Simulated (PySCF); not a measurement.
# C3H4N2 (pyrazole) at 5 levels

Aim: a comparison of 5 runs (HF/3-21G, HF/6-31G*, B2PLYP/6-31G, PBE0/cc-pVTZ, MP2/6-31+G*) of C3H4N2 (pyrazole). Input form: a Python script.

The calculation is run with PySCF 2.14.0.

## (1) The system as given

The species is C3H4N2 (9 atoms), meant as a singlet with charge 0. SMILES: `c1cn[nH]c1`. Geometry: relaxed at PBE0-D4/def2-TZVP.

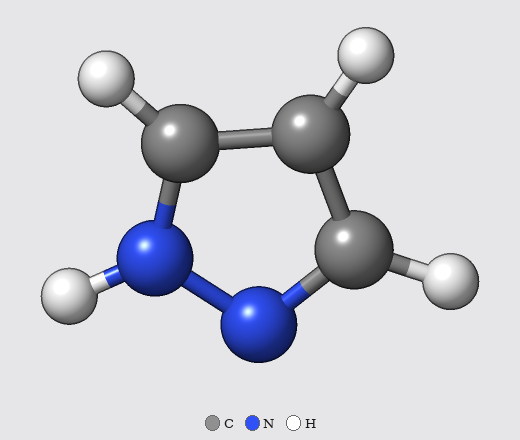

The structure, seen from a chosen angle (carbon grey, nitrogen blue, hydrogen white).

## (2) Energy and gradient at HF/3-21G (run 1)

Contents of calc.py:

```python
import pyscf.grad
from pyscf import gto

mol = gto.M(
    atom='''
C      0.283700     0.953190     0.193040
C      1.122200     0.046620    -0.478840
N      0.549450    -1.137640    -0.621630
N     -0.645250    -0.998910    -0.049010
C     -0.856470     0.232660     0.454950
H      0.479340     1.980930     0.449760
H      2.117900     0.208120    -0.863610
H     -1.273300    -1.782530    -0.033780
H     -1.777550     0.497560     0.949120
''',
    basis='3-21g',
    verbose=4,
    max_memory=1860,
    charge=0,
)

hf = mol.RHF()
hf.conv_tol = 1e-10
hf.kernel()
if not hf.converged:
    hf = hf.newton().run(hf.mo_coeff, hf.mo_occ)

e_final = hf.e_tot
print('Final energy', e_final)
grad = hf.Gradients().kernel()
hf.analyze()
```

The run is started by

```bash
$ OMP_NUM_THREADS=1 python calc.py
```

Log:

```text
PySCF version 2.14.0

[... 67 lines left out ...]
converged SCF energy = -223.523006579992
[... 17 lines left out ...]
Two-electron Coulomb Energy =          269.372551389227681
[... 7 lines left out ...]
MO #5   energy= -11.1671374178302  occ= 2
[... 5 lines left out ...]
MO #11  energy= -0.746722556317803 occ= 2
[... 5 lines left out ...]
MO #17  energy= -0.368558684100377 occ= 2
[... 5 lines left out ...]
MO #23  energy= 0.337169583197427  occ= 0
[... 5 lines left out ...]
MO #29  energy= 0.697854541113752  occ= 0
[... 5 lines left out ...]
MO #35  energy= 1.0940174534668    occ= 0
[... 5 lines left out ...]
MO #41  energy= 1.40119845180414   occ= 0
[... 5 lines left out ...]
MO #47  energy= 1.66256262445082   occ= 0
[... 5 lines left out ...]
MO #53  energy= 3.07976332443571   occ= 0
[... 26 lines left out ...]
pop of  2 N 3px           0.00627
pop of  2 N 3py           0.00450
pop of  2 N 3pz           0.00468
pop of  3 N 1s            1.99971
pop of  3 N 2s            1.19745
pop of  3 N 3s            0.00104
pop of  3 N 2px           1.19681
pop of  3 N 2py           1.24901
pop of  3 N 2pz           1.46387
pop of  3 N 3px           0.00335
pop of  3 N 3py           0.00231
pop of  3 N 3pz           0.00612
pop of  4 C 1s            1.99978
pop of  4 C 2s            0.96394
pop of  4 C 3s            0.00297
pop of  4 C 2px           1.10250
pop of  4 C 2py           0.90267
pop of  4 C 2pz           1.03391
pop of  4 C 3px           0.00422
pop of  4 C 3py           0.01191
pop of  4 C 3pz           0.00447
pop of  5 H 1s            0.87348
pop of  5 H 2s            0.01151
pop of  6 H 1s            0.87210
pop of  6 H 2s            0.01259
pop of  7 H 1s            0.72892
pop of  7 H 2s            0.01607
pop of  8 H 1s            0.86534
pop of  8 H 2s            0.01301
 ** Mulliken atomic charges  **
charge of    0C =     -0.20297
charge of    1C =     -0.03981
charge of    2N =     -0.21818
charge of    3N =     -0.11966
charge of    4C =     -0.02638
charge of    5H =      0.11502
charge of    6H =      0.11532
charge of    7H =      0.25500
charge of    8H =      0.12166
Dipole moment(X, Y, Z, Debye): -2.11606,  0.75441,  1.18394
```

It took 5.1 s on 1 thread of Intel Xeon at 2.50GHz (Skylake/Cascade Lake), shared host; peak memory 0.13 GiB.

## (3) Energy and forces at HF/6-31G(d) (spherical functions) (run 2)

Contents of mol.xyz:

```xyz
9

C      0.283700     0.953190     0.193040
C      1.122200     0.046620    -0.478840
N      0.549450    -1.137640    -0.621630
N     -0.645250    -0.998910    -0.049010
C     -0.856470     0.232660     0.454950
H      0.479340     1.980930     0.449760
H      2.117900     0.208120    -0.863610
H     -1.273300    -1.782530    -0.033780
H     -1.777550     0.497560     0.949120
```

Contents of input.py:

```python
# c1cn[nH]c1
import pyscf.grad
from pyscf import gto

mol = gto.M(
    atom='mol.xyz',
    max_memory=1860,
    spin=0,
    verbose=3,
    basis='6-31g*',
)

myscf = mol.RHF()
myscf.conv_tol = 1e-10
myscf.kernel()
if not myscf.converged:
    myscf = myscf.newton().run(myscf.mo_coeff, myscf.mo_occ)

etot = myscf.e_tot
print('Final energy', etot)
grad = myscf.Gradients().kernel()
myscf.analyze()
```

The run is started by

```bash
$ OMP_NUM_THREADS=1 python input.py
```

Log:

```text
converged SCF energy = -224.791458952964
[... 10 lines left out ...]
MO #1   energy= -15.6374220237252  occ= 2
[... 6 lines left out ...]
MO #8   energy= -1.0496598380055   occ= 2
[... 6 lines left out ...]
MO #15  energy= -0.558196793569411 occ= 2
[... 6 lines left out ...]
MO #22  energy= 0.281915813999042  occ= 0
[... 6 lines left out ...]
MO #29  energy= 0.663453504352943  occ= 0
[... 6 lines left out ...]
MO #36  energy= 0.894052839029256  occ= 0
[... 6 lines left out ...]
MO #43  energy= 1.09934847150683   occ= 0
[... 6 lines left out ...]
MO #50  energy= 1.47612547859501   occ= 0
[... 6 lines left out ...]
MO #57  energy= 1.83788695318469   occ= 0
[... 6 lines left out ...]
MO #64  energy= 2.45971571445156   occ= 0
[... 6 lines left out ...]
MO #71  energy= 2.94027233152764   occ= 0
[... 6 lines left out ...]
MO #78  energy= 3.43295952651589   occ= 0
[... 10 lines left out ...]
Dipole moment(X, Y, Z, Debye): -2.04186,  0.76161,  1.15366
```

Wall time 15 s (1 thread of Intel Xeon at 2.50GHz (Skylake/Cascade Lake), shared host); peak memory 0.16 GiB.

Run 3 isn't shown in full; the table further down has it.

## (4) Energy and forces at PBE0/cc-pVTZ (run 4)

Contents of job.py:

```python
import pyscf.grad
from pyscf import gto, dft

mol = gto.M(
    atom='''
C    0.283700   0.953190   0.193040
C    1.122200   0.046620  -0.478840
N    0.549450  -1.137640  -0.621630
N   -0.645250  -0.998910  -0.049010
C   -0.856470   0.232660   0.454950
H    0.479340   1.980930   0.449760
H    2.117900   0.208120  -0.863610
H   -1.273300  -1.782530  -0.033780
H   -1.777550   0.497560   0.949120
''',
    max_memory=1860,
    basis='cc-pvtz',
    charge=0,
    verbose=4,
)

calc0 = dft.RKS(mol, xc='pbe0')
calc0.grids.level = 5
calc0.conv_tol = 1e-10
calc0.kernel()
if not calc0.converged:
    calc0 = calc0.newton().run(calc0.mo_coeff, calc0.mo_occ)

e_tot = calc0.e_tot
print('E(%s) = %.9f' % ('PBE0', e_tot))
grad = calc0.Gradients().kernel()
dip = calc0.dip_moment()
pop, q = calc0.mulliken_pop()
```

The run is started by

```bash
$ OMP_NUM_THREADS=1 python job.py
```

Log:

```text
PySCF version 2.14.0

[... 80 lines left out ...]
converged SCF energy = -226.02068364095
[... 13 lines left out ...]
Dipole moment(X, Y, Z, Debye): -1.94503,  0.50916,  1.02677
[... 177 lines left out ...]
pop of  6 H 3dxz          0.00061
pop of  6 H 3dx2-y2       0.00040
pop of  7 H 1s            0.26758
pop of  7 H 2s            0.43178
pop of  7 H 3s            0.06124
pop of  7 H 2px           0.00529
pop of  7 H 2py           0.00731
pop of  7 H 2pz           0.00251
pop of  7 H 3px           0.01414
pop of  7 H 3py           0.01675
pop of  7 H 3pz           0.02091
pop of  7 H 3dxy          0.00136
pop of  7 H 3dyz          0.00118
pop of  7 H 3dz^2         0.00042
pop of  7 H 3dxz          0.00074
pop of  7 H 3dx2-y2       0.00164
pop of  8 H 1s            0.26925
pop of  8 H 2s            0.46268
pop of  8 H 3s            0.10989
pop of  8 H 2px           0.00515
pop of  8 H 2py           0.00122
pop of  8 H 2pz           0.00237
pop of  8 H 3px           0.00653
pop of  8 H 3py           0.00642
pop of  8 H 3pz           0.01037
pop of  8 H 3dxy          0.00063
pop of  8 H 3dyz          0.00025
pop of  8 H 3dz^2         0.00036
pop of  8 H 3dxz          0.00048
pop of  8 H 3dx2-y2       0.00045
 ** Mulliken atomic charges  **
charge of    0C =     -0.21085
charge of    1C =     -0.09774
charge of    2N =     -0.17490
charge of    3N =      0.04395
charge of    4C =     -0.09659
charge of    5H =      0.12647
charge of    6H =      0.11855
charge of    7H =      0.16715
charge of    8H =      0.12397
```

It took 8.4 min on 1 thread of Intel Xeon at 2.50GHz (Skylake/Cascade Lake), shared host; peak memory 1.7 GiB.

## (5) Energy and forces at MP2/6-31+G(d) (spherical functions) (run 5)

Contents of calc.py:

```python
# c1cn[nH]c1
import pyscf.grad
from pyscf import gto, mp

mol = gto.M(
    atom=[
    ('C', (0.283700, 0.953190, 0.193040)),
    ('C', (1.122200, 0.046620, -0.478840)),
    ('N', (0.549450, -1.137640, -0.621630)),
    ('N', (-0.645250, -0.998910, -0.049010)),
    ('C', (-0.856470, 0.232660, 0.454950)),
    ('H', (0.479340, 1.980930, 0.449760)),
    ('H', (2.117900, 0.208120, -0.863610)),
    ('H', (-1.273300, -1.782530, -0.033780)),
    ('H', (-1.777550, 0.497560, 0.949120)),
],
    verbose=3,
    max_memory=1860,
    charge=0,
    basis='6-31+g*',
)

myscf = mol.RHF()
myscf.conv_tol = 1e-10
myscf.kernel()
if not myscf.converged:
    myscf = myscf.newton().run(myscf.mo_coeff, myscf.mo_occ)

pt = mp.MP2(myscf, frozen=5).run()
e_final = pt.e_tot
print('Final energy', e_final)
grad = pt.Gradients().kernel()
myscf.analyze()
```

The run is started by

```bash
$ OMP_NUM_THREADS=1 python calc.py
```

Log:

```text
converged SCF energy = -224.800117735451
[... 19 lines left out ...]
MO #8   energy= -1.05942236262022  occ= 2
[... 8 lines left out ...]
MO #17  energy= -0.36632292171759  occ= 2
[... 8 lines left out ...]
MO #26  energy= 0.15184462178254   occ= 0
[... 8 lines left out ...]
MO #35  energy= 0.28199641173599   occ= 0
[... 8 lines left out ...]
MO #44  energy= 0.445144844617241  occ= 0
[... 8 lines left out ...]
MO #53  energy= 0.952729527473356  occ= 0
[... 8 lines left out ...]
MO #62  energy= 1.22329200300102   occ= 0
[... 8 lines left out ...]
MO #71  energy= 1.58907643298561   occ= 0
[... 8 lines left out ...]
MO #80  energy= 2.19659839323629   occ= 0
[... 8 lines left out ...]
MO #89  energy= 2.72209579743597   occ= 0
[... 8 lines left out ...]
MO #98  energy= 3.45289985859746   occ= 0
[... 10 lines left out ...]
Dipole moment(X, Y, Z, Debye): -2.09156,  0.82080,  1.19530
```

It took 45 s on 1 thread of Intel Xeon at 2.50GHz (Skylake/Cascade Lake), shared host; peak memory 0.69 GiB.

## (6) Overview of the runs

```tsv
run	level	task	frozen core orbitals	energy (Eh)	dipole moment (D) of the reference	HOMO energy (eV)	LUMO energy (eV)	wall time
1	HF/3-21G	gradient	–	-223.523007	2.54	-9.40	5.03	5.1 s
2	HF/6-31G* (spherical functions)	gradient	–	-224.791459	2.47	-9.26	4.93	15 s
3	B2PLYP/6-31G	energy	5	-225.803434	2.56	-7.92	2.31	23 s
4	PBE0/cc-pVTZ	gradient	–	-226.020684	2.26	-7.18	0.58	8.4 min
5	MP2/6-31+G* (spherical functions)	gradient	5	-225.509084	2.55	-9.48	1.73	45 s
```

## (7) What came out

| quantity | value |
| --- | --- |
| run 5: total energy | -225.50908 Eh |
| run 5: dipole moment (Hartree–Fock density) | 2.55 D |
| run 5: HOMO energy (Hartree–Fock orbitals) | -9.48 eV |
| run 5: LUMO energy (Hartree–Fock orbitals) | 1.73 eV |
| run 5: HOMO–LUMO gap (Hartree–Fock orbitals) | 11.21 eV |
| run 5: correlation energy (5 core orbitals frozen) | -709.0 mEh |
| run 5: largest force on an atom | 1.490 eV/Å |

What this shows: Over runs 1, 2, 3, 4 the dipole moment (its size) runs from 2.26 D (PBE0/cc-pVTZ) to 2.56 D (B2PLYP/6-31G). The two ends differ in method and basis. A double hybrid's value is that of its SCF part. Over runs 1, 2, 3, 4 the HOMO–LUMO gap runs from 7.76 eV (PBE0/cc-pVTZ) to 14.42 eV (HF/3-21G). Totals of different functionals can't be ranked against each other. All runs together took 9.8 min, the longest 8.4 min.
